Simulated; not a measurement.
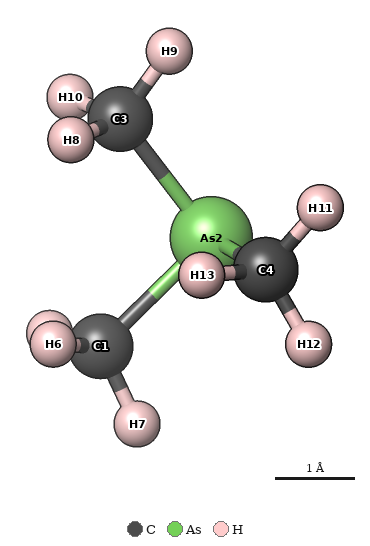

*The structure as given in the input (ball-and-stick view, seen at a tilt; atoms are numbered from 1 in the order of the input).*

Bond lengths as drawn: As–C 1.96 Å and C–H 1.09 Å.

**Single-point calculation of C$_{3}$H$_{9}$As (charge +1)**

C$_{3}$H$_{9}$As, charge +1, multiplicity 2, computed with MP2/def2-SVP, UHF.

The geometry is that of the parent species in another charge or spin state. The geometry comes from this level: PBE0-D4/def2-TZVP.

## Input
```yaml
crystal:
  periodic: [false, false, false]
  atoms:
    - {symbol: C, position_ang: [-0.578820, 1.430200, -0.712790]}
    - {symbol: As, position_ang: [0.598620, -0.138390, -0.831370]}
    - {symbol: C, position_ang: [1.408560, 0.036190, 0.950320]}
    - {symbol: C, position_ang: [-0.748800, -1.485090, -0.349960]}
    - {symbol: H, position_ang: [0.022340, 2.338700, -0.772010]}
    - {symbol: H, position_ang: [-1.142220, 1.430610, 0.222580]}
    - {symbol: H, position_ang: [-1.274840, 1.424070, -1.552920]}
    - {symbol: H, position_ang: [0.645290, 0.175720, 1.718620]}
    - {symbol: H, position_ang: [1.985860, -0.862000, 1.174550]}
    - {symbol: H, position_ang: [2.087030, 0.890550, 0.956780]}
    - {symbol: H, position_ang: [-0.256340, -2.442970, -0.176020]}
    - {symbol: H, position_ang: [-1.450900, -1.605410, -1.176320]}
    - {symbol: H, position_ang: [-1.295780, -1.192150, 0.548560]}
basis:
  gaussian:
    orbitals: def2-SVP
total_charge: 1
magnetization:
  spin_polarized: true
  initial_magnetization: 1
correlation:
  method: mp2
  frozen_orbitals: {As: 9, C: 1, H: 0}
accuracy: high
```

Command:
```bash
dft run molecule.yaml --threads 1 --pin off --max-ram 3480MiB --events-out events.jsonl --progress --plain --runs-dir runs
```

## The program's output
```
Functional definition: HF
  name "HF"
  exchange = exact_x
  correlation = 0
2835 factors; integrals over basis functions are off by at most 4.6e-9 eV
mean field evaluation 1: about -64006.7385 eV, gradient 3.0e1 eV
mean field evaluation 2: about -64006.8139 eV, gradient 3.0e1 eV
mean field evaluation 4: about -64011.8426 eV, gradient 2.8e0 eV
mean field evaluation 8: about -64011.9267 eV, gradient 2.2e-3 eV
mean field -64011.92667231 eV, -2352.3949163651 hartree, gradient 2.6e-8 eV, S^2 0.754858; 0 other end points of the search recorded, 0 dependent functions left out
12 core orbitals not correlated: weight in the atoms' cores, before any rotation towards them, 1.000 or more for the frozen orbitals, at most 0.000 for the correlated occupied ones
reference -64011.92667231 eV, -2352.3949163651 hartree; 18, 17 occupied and 89, 90 virtual orbitals, 2835 factors
second order -17.74255155 eV of doubles, -0.00000000 eV of singles
Total energy: -64029.66922386 eV, -2353.0469431083 hartree
```

## Results in brief

| quantity | value |
| --- | --- |
| outcome | converged |
| total energy | −2353.046943 hartree |
| SCF energy | −2352.394916 hartree |
| MP2 energy | −2353.046943 hartree |
| correlation energy | −0.652027 hartree |
| basis functions | 119 |
| ⟨S²⟩ | 0.755 |
| SCF solution under orbital rotations | stable |
| hardware | 1 thread of Arm Neoverse V1, 24 GiB of memory available, shared host |
| wall time | 11 s |
| peak memory | 0.58 GiB |
